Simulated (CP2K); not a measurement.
# UB3LYP/6-31G(d) (spherical functions) run of PO (Phosphorus monoxide)

What is the vertical doublet–quartet gap of PO (Phosphorus monoxide) at UB3LYP/6-31G* (spherical functions)? 

Program for the calculation: CP2K 2026.2.

11 further runs of the same task are left out: 7 that didn't finish, 4 set aside as unsound or not needed.

### 1 The structure to begin with

The species is PO (2 atoms), meant as a doublet with charge 0. SMILES: `O=[P]`. Geometry: relaxed at PBE0-D4/def2-TZVP.

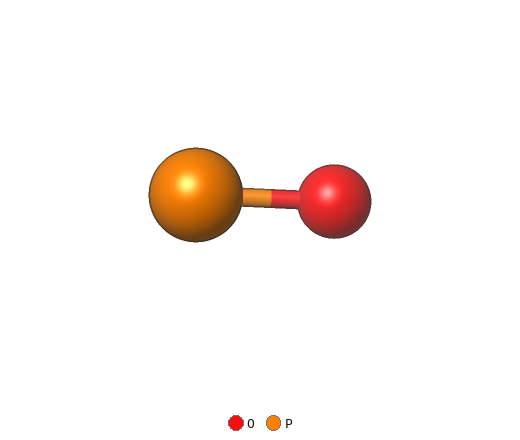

The structure, seen from a chosen angle (oxygen red, phosphorus orange).

### 2 The energy at UB3LYP/6-31G(d) (spherical functions)

The input, gas.inp:

```
&GLOBAL
 PROJECT gas
 RUN_TYPE ENERGY
 PRINT_LEVEL MEDIUM
&END GLOBAL

&FORCE_EVAL
 METHOD QS
 &DFT
  BASIS_SET_FILE_NAME ./6_31gs.basis
  POTENTIAL_FILE_NAME POTENTIAL
  MULTIPLICITY 2
  UKS T
  &QS
   METHOD GAPW
   EPS_DEFAULT 1.0E-10
  &END QS
  &MGRID
   CUTOFF 280
   REL_CUTOFF 50
   NGRIDS 4
  &END MGRID
  &POISSON
   PERIODIC NONE
   POISSON_SOLVER MULTIPOLE
  &END POISSON
  &SCF
   SCF_GUESS ATOMIC
   EPS_SCF 1.0E-07
   MAX_SCF 80
   ADDED_MOS 10
   &DIAGONALIZATION
    ALGORITHM STANDARD
   &END DIAGONALIZATION
   &MIXING
    METHOD DIRECT_P_MIXING
    ALPHA 0.4
   &END MIXING
  &END SCF
  &XC
   &XC_FUNCTIONAL
    &HYB_GGA_XC_B3LYP
    &END HYB_GGA_XC_B3LYP
   &END XC_FUNCTIONAL
   &HF
    FRACTION 0.2
    &SCREENING
     EPS_SCHWARZ 1.0E-10
    &END SCREENING
    &MEMORY
     MAX_MEMORY 1050
    &END MEMORY
   &END HF
  &END XC
  &PRINT
   &MOMENTS
    PERIODIC F
    REFERENCE COM
    MAX_MOMENT 1
   &END MOMENTS
   &MO ON
    ENERGIES T
    OCCUPATION_NUMBERS T
    NDIGITS 6
    &EACH
     QS_SCF 0
    &END EACH
    ADD_LAST NUMERIC
   &END MO
   &LOWDIN ON
   &END LOWDIN
   &HIRSHFELD OFF
   &END HIRSHFELD
  &END PRINT
 &END DFT
 &SUBSYS
  &CELL
   ABC 7 7 8.5
   PERIODIC NONE
  &END CELL
  &COORD
   UNIT bohr
   O      0.0000000     0.0000000    -0.0178579
   P      0.0000000     0.0000000     2.7675795
  &END COORD
  &TOPOLOGY
   &CENTER_COORDINATES
   &END CENTER_COORDINATES
  &END TOPOLOGY
  &KIND O
   BASIS_SET 6-31Gs
   POTENTIAL ALL
   LEBEDEV_GRID 194
   RADIAL_GRID 100
  &END KIND
  &KIND P
   BASIS_SET 6-31Gs
   POTENTIAL ALL
   LEBEDEV_GRID 194
   RADIAL_GRID 100
  &END KIND
 &END SUBSYS
&END FORCE_EVAL
```

Run with:

```bash
$ OMP_NUM_THREADS=1 cp2k.psmp -i gas.inp -o gas.out
```

The program printed:

```text
CP2K| version string:                                       CP2K version 2026.2
 CP2K| Input file name                                                   gas.inp

 GLOBAL| Basis set file name                                      ./6_31gs.basis
 GLOBAL| Potential file name                                           POTENTIAL
 GLOBAL| Coordinate file name                                      __STD_INPUT__
 GLOBAL| Method name                                                        CP2K
 GLOBAL| Project name                                                        gas
 GLOBAL| Run type                                                         ENERGY
 GLOBAL| FFT library                                                       FFTW3
 GLOBAL| Diagonalization library                                       ScaLAPACK
 GLOBAL| Global print level                                               MEDIUM
 GLOBAL| Total number of message passing processes                             1
 GLOBAL| Number of threads for this process                                    1
 GLOBAL| CPU model name                                                  UNKNOWN

 CELL| Volume [angstrom^3]:                                           416.500000
 CELL| Vector a [angstrom]:       7.000     0.000     0.000   |a| =     7.000000
 CELL| Vector b [angstrom]:       0.000     7.000     0.000   |b| =     7.000000
 CELL| Vector c [angstrom]:       0.000     0.000     8.500   |c| =     8.500000
 CELL| Angle (b,c), alpha [degree]:                                    90.000000
 CELL| Angle (a,c), beta  [degree]:                                    90.000000
 CELL| Angle (a,b), gamma [degree]:                                    90.000000
 CELL| Numerically orthorhombic:                                             YES
 CELL| Periodicity                                                          NONE

 GENERATE|  Preliminary Number of Bonds generated:                             0
 GENERATE|  Achieved consistency in connectivity generation.

 PW_GRID| Information for grid number                                          1
 PW_GRID| Cutoff [a.u.]                                                     44.1
 PW_GRID| spherical cutoff:                                                   NO
 PW_GRID|   Bounds   1              0      49                Points:          50
 PW_GRID|   Bounds   2              0      49                Points:          50
 PW_GRID|   Bounds   3              0      49                Points:          50
 PW_GRID| Volume element (a.u.^3)  0.2249E-01     Volume (a.u.^3)      2810.6814
 PW_GRID| Grid span                                                    HALFSPACE

 DFT| Spin unrestricted (spin-polarized) Kohn-Sham calculation               UKS
 DFT| Multiplicity                                                             2
 DFT| Number of spin states                                                    2
 DFT| Charge                                                                   0
 DFT| Self-interaction correction (SIC)                                       NO
 DFT| Cutoffs: density                                              1.000000E-10
 DFT|          gradient                                             1.000000E-10
 DFT|          tau                                                  1.000000E-10
 DFT|          cutoff_smoothing_range                               0.000000E+00
 DFT| XC density smoothing                                                  NONE
 DFT| XC derivatives                                                          PW

 FUNCTIONAL| HYB_GGA_XC_B3LYP:
 FUNCTIONAL| {scale=1.000, spin-polarized}

[... 204 lines left out ...]
                  Iteration          Convergence                     Energy [au]
[... 7 lines left out ...]
 Energy components [Hartree]           Total Energy ::          -74.426129475952
                                        Band Energy ::          -40.441471006213
                                     Kinetic Energy ::           74.391652840129
                                   Potential Energy ::         -148.817782316081
[... 1 line left out ...]
                                        Core Energy ::         -103.093738775427
                                          XC Energy ::           -7.797709094177
                                     Coulomb Energy ::           36.465318393652
[... 21 lines left out ...]
                  Iteration          Convergence                     Energy [au]
[... 7 lines left out ...]
 Energy components [Hartree]           Total Energy ::         -339.895205353511
                                        Band Energy ::         -193.736301344569
                                     Kinetic Energy ::          340.239838253115
                                   Potential Energy ::         -680.135043606626
[... 1 line left out ...]
                                        Core Energy ::         -471.249278890125
                                          XC Energy ::          -21.819266094632
                                     Coulomb Energy ::          153.173339631246
[... 39 lines left out ...]
  Step     Update method      Time    Convergence         Total energy    Change
[... 1 line left out ...]
  Decoupling Energy:                                               0.0000749961
[... 2 lines left out ...]
  Decoupling Energy:                                               0.0006007633
[... 1 line left out ...]
  Decoupling Energy:                                               0.0002788635
[... 1 line left out ...]
  Decoupling Energy:                                               0.0004977302
[... 1 line left out ...]
  Decoupling Energy:                                               0.0004668491
[... 1 line left out ...]
  Decoupling Energy:                                               0.0005014307
[... 1 line left out ...]
  Decoupling Energy:                                               0.0004831836
[... 1 line left out ...]
  Decoupling Energy:                                               0.0003893816
[... 1 line left out ...]
  Decoupling Energy:                                               0.0004313953
[... 1 line left out ...]
  Decoupling Energy:                                               0.0004321095
[... 1 line left out ...]
  Decoupling Energy:                                               0.0004316826
[... 1 line left out ...]
  Decoupling Energy:                                               0.0004319037
[... 1 line left out ...]
  Decoupling Energy:                                               0.0004319084
[... 1 line left out ...]
  Decoupling Energy:                                               0.0004318987
    14 DIIS/Diag.  0.22E-05    1.2     0.00000133      -416.5261870496 -2.80E-11
  Decoupling Energy:                                               0.0004319048
    15 DIIS/Diag.  0.11E-05    1.2     0.00000043      -416.5261870497 -5.74E-12
  Decoupling Energy:                                               0.0004319019
    16 DIIS/Diag.  0.18E-06    1.2     0.00000020      -416.5261870497 -1.25E-12
  Decoupling Energy:                                               0.0004319021
    17 DIIS/Diag.  0.13E-06    1.2     0.00000006      -416.5261870497 -4.55E-13

  *** SCF run converged in    17 steps ***

  Electronic density on regular grids:        -15.6456609651        7.3543390349
  Core density on regular grids:               23.0000000000        0.0000000000
  Hard and soft densities (Lebedev):          -26.0127751833      -18.6584361797
  Total Rho_soft + Rho1_hard - Rho1_soft      -22.9999999686
  Total charge density (r-space):               0.0000000314
  Total Rho_soft + Rho0_soft (g-space):        -0.0000001110

  Overlap energy of the core charge distribution:               0.00000085409767
  Self energy of the core charge distribution:               -220.51786010954896
  Core Hamiltonian energy:                                   -200.18989810957632
  Hartree energy:                                              36.88439312846617
  Exchange-correlation energy:                                 -8.12583763488079
  Hartree-Fock Exchange energy:                                -6.16502667556789

  GAPW| Exc from hard and soft atomic rho1:                   -17.52760118462271
  GAPW| local Eh = 1 center integrals:                         -0.88435731802459

  Total energy:                                              -416.52618704965744

 MO| ALPHA EIGENVALUES AND OCCUPATION NUMBERS
 MO|
 MO|  Index      Eigenvalue [a.u.]        Eigenvalue [eV]             Occupation
 MO|      1             -77.131882           -2098.865241               1.000000
 MO|      2             -19.179073            -521.889129               1.000000
 MO|      3              -6.613510            -179.962771               1.000000
[... 18 lines of this table left out ...]
 MO|     22               0.671202              18.264326               0.000000
 MO| Sum:                                                              12.000000
 MO| E(Fermi):           -0.189082 a.u.         -5.145172 eV
 MO| Band gap:            0.072022 a.u.          1.959818 eV

 MO| BETA EIGENVALUES AND OCCUPATION NUMBERS
 MO|
 MO|  Index      Eigenvalue [a.u.]        Eigenvalue [eV]             Occupation
 MO|      1             -77.128750           -2098.780013               1.000000
 MO|      2             -19.171207            -521.675066               1.000000
 MO|      3              -6.610282            -179.874917               1.000000
[... 17 lines of this table left out ...]
 MO|     21               0.674788              18.361923               0.000000
 MO| Sum:                                                              11.000000
 MO| E(Fermi):           -0.356589 a.u.         -9.703280 eV
 MO| Band gap:            0.249936 a.u.          6.801093 eV

  Integrated spin density:                                          1.0000000450
  Integrated absolute spin density:                                 1.0389505516
  Ideal and single determinant S**2 :                    0.750000       0.752500

 !-----------------------------------------------------------------------------!
                     Mulliken Population Analysis

 #  Atom  Element  Kind  Atomic population (alpha,beta) Net charge  Spin moment
       1     O        1         4.319034     4.080544    -0.399578     0.238491
       2     P        2         7.680966     6.919456     0.399578     0.761509
 # Total charge and spin       12.000000    11.000000    -0.000000     1.000000

 !-----------------------------------------------------------------------------!

 LOWDIN POPULATION ANALYSIS

 #  Atom  Element  Kind  Atomic population (alpha,beta) Net charge  Spin moment
       1     O        1         4.320238     4.057843    -0.378080     0.262395
       2     P        2         7.679762     6.942157     0.378080     0.737605
 # Total charge and spin       12.000000    11.000000    -0.000000     1.000000

 ELECTRIC/MAGNETIC MOMENTS
  Reference Point [Bohr]              6.61404147      6.61404147      8.47531456
  Charges
    Electronic=    -23.00000000    Core=    23.00000000    Total=     0.00000000
  Dipoles are based on the traditional operator.
  Dipole moment [Debye]
    X=  0.2164335E-09 Y=  0.2164399E-09 Z=  0.1926157E+01  Total=      1.9261574

 ENERGY| Total FORCE_EVAL ( QS ) energy [hartree]           -416.526187049657437

 MEMORY| Estimated peak process memory [MiB]                                 393

 -------------------------------------------------------------------------------
 ----                             MULTIGRID INFO                            ----
 -------------------------------------------------------------------------------
 count for grid        1:           6567          cutoff [a.u.]          140.00
 count for grid        2:            574          cutoff [a.u.]           46.67
 count for grid        3:            154          cutoff [a.u.]           15.56
 count for grid        4:             25          cutoff [a.u.]            5.19
 total gridlevel count  :           7320

 -------------------------------------------------------------------------------
 -                                                                             -
 -                                T I M I N G                                  -
 -                                                                             -
 -------------------------------------------------------------------------------
 SUBROUTINE                       CALLS  ASD         SELF TIME        TOTAL TIME
                                MAXIMUM       AVERAGE  MAXIMUM  AVERAGE  MAXIMUM
 CP2K                                 1  1.0    0.008    0.008   21.306   21.306
 qs_energies                          1  2.0    0.000    0.000   21.124   21.124
 scf_env_do_scf                       1  3.0    0.000    0.000   21.005   21.005
 scf_env_do_scf_inner_loop           17  4.0    0.001    0.001   21.005   21.005
 qs_ks_update_qs_env                 17  5.0    0.000    0.000   19.747   19.747
 rebuild_ks_matrix                   17  6.0    0.000    0.000   19.746   19.746
 qs_ks_build_kohn_sham_matrix        17  7.0    0.003    0.003   19.746   19.746
 qs_vxc_create                       17  8.0    0.000    0.000   11.696   11.696
 xc_vxc_pw_create                    17  9.0    0.084    0.084   11.695   11.695
 xc_rho_set_and_dset_create          17 10.0    0.084    0.084    9.364    9.364
 xc_functional_eval                  85 10.2    0.001    0.001    9.208    9.208
 libxc_lsd_eval                      85 11.2    9.206    9.206    9.207    9.207
 fft_wrap_pw1pw2                    588 10.3    0.009    0.009    5.310    5.310
 calculate_vxc_atom                  17  8.0    0.349    0.349    5.178    5.178
 fft_wrap_pw1pw2_140                378 11.8    0.041    0.041    5.100    5.100
 -------------------------------------------------------------------------------

 -------------------------------------------------------------------------------
```

Run time: 22 s. Hardware: 1 thread of Arm Neoverse V1, shared host; peak memory 0.38 GiB.

(Continued in part 2 of 2.)
